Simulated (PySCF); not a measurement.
C6H14N2Si2

Input

```
{"job": {"kind": "nmr", "xc": "PBE0", "basis": "pcSseg-1"}, "charge": 0, "multiplicity": 1}
C     -2.176063     0.050665    -1.615446
N     -1.513715     0.438031    -0.612009
C     -0.822522    -0.533823     0.157451
C     -0.701079    -0.312403     1.683910
C      0.548520    -1.214938     1.642362
C      0.690559    -0.244049     0.446013
N      1.746051    -0.188539    -0.512617
Si     2.124037     1.377836    -1.208424
Si     2.389366    -1.716946    -1.074923
C      0.227287     0.885593     1.399625
H     -2.698484     0.788995    -2.239253
H     -2.264592    -1.015170    -1.910455
H     -1.037131    -1.579443    -0.149594
H     -1.523671    -0.355057     2.407780
H      0.384939    -2.279175     1.406551
H      1.277020    -1.084754     2.455688
H      2.437302     2.358250    -0.125139
H      1.005438     1.938761    -2.025430
H      3.319597     1.194410    -2.081880
H      1.347778    -2.551209    -1.756369
H      3.487355    -1.427170    -2.040181
H      2.917237    -2.517274     0.072491
H     -0.241351     1.761075     0.932825
H      0.934526     1.156008     2.198683
```

Run with:

```sh
OMP_NUM_THREADS=1 python probes_run.py task.json out
```

Geometry: PBE0-D3(BJ)/def2-SVP.

Method: PBE0/pcSseg-1, SCF density, gas phase, non-relativistic (PySCF 2.14.0).

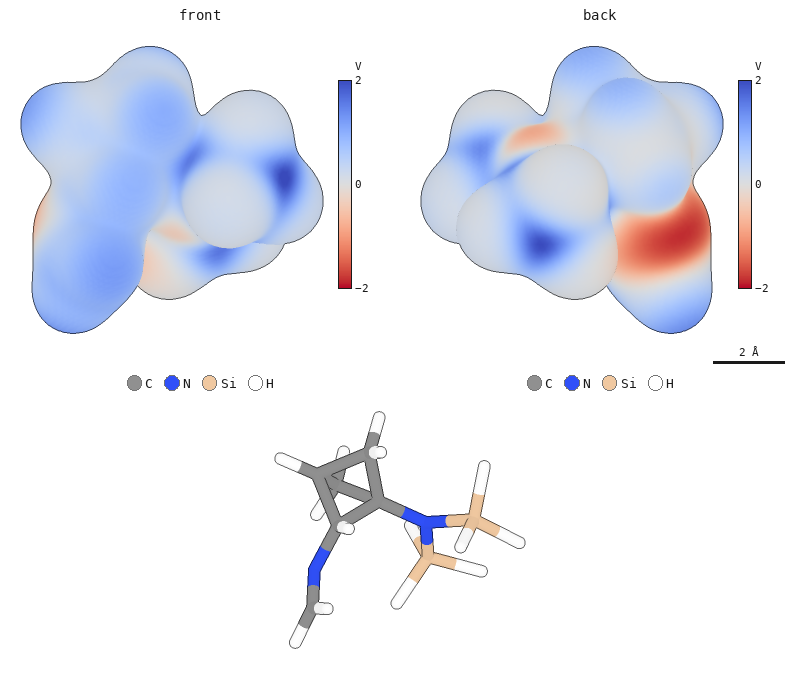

Figure 1. The electrostatic potential painted on the density surface at 0.004 e/bohr³, seen from the front and from behind; the colour scale runs from red (negative) to blue (positive). The bare structure is drawn below in the same view.

Q: Where is the surface potential most negative and most positive?

A: The most negative region (about −1.7 V) lies over N2, the most positive (about +1.8 V) over Si8 and Si9. N2 is a likely acceptor of a hydrogen bond.

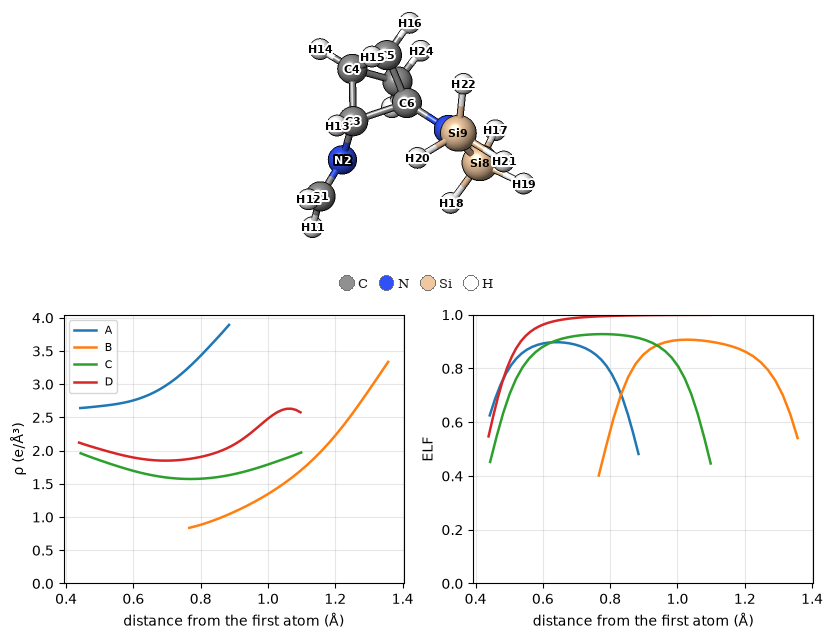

Figure 2. Electron density and electron localisation function along straight lines between neighbouring atoms. The curves leave out the atomic cores. The structure is drawn too.

Q: Which curve belongs to which contact (C–C, C–H, C–N and Si–N)? The first atom named is at distance zero.

A: Curve A: C–N (1.26 Å): ρ at the midpoint is about 2.8 e/Å³; the ELF peaks at about 0.90 between the atoms; a short, multiple covalent bond. Curve B: Si–N (1.75 Å): ρ is about 1 e/Å³ halfway; the ELF peaks at about 0.90 between the atoms; a shared but strongly polarised pair. Curve C: C–C (1.54 Å): the density is about 1.6 e/Å³ at the midpoint; the ELF peaks at about 0.95 between the atoms, as expected for localised, covalent bonding. Curve D: C–H (1.10 Å): the density is about 2 e/Å³ at the midpoint; the ELF climbs to about 1 towards the hydrogen, as it does in any bond to H; a covalent bond by its length.

The PBE0/pcSseg-1 NMR shielding run behind this (24 atoms in its input) needed 88 s of wall time on one thread of Arm Neoverse V1, with a peak memory of 1.4 GiB. The host was shared, so the time is rough.
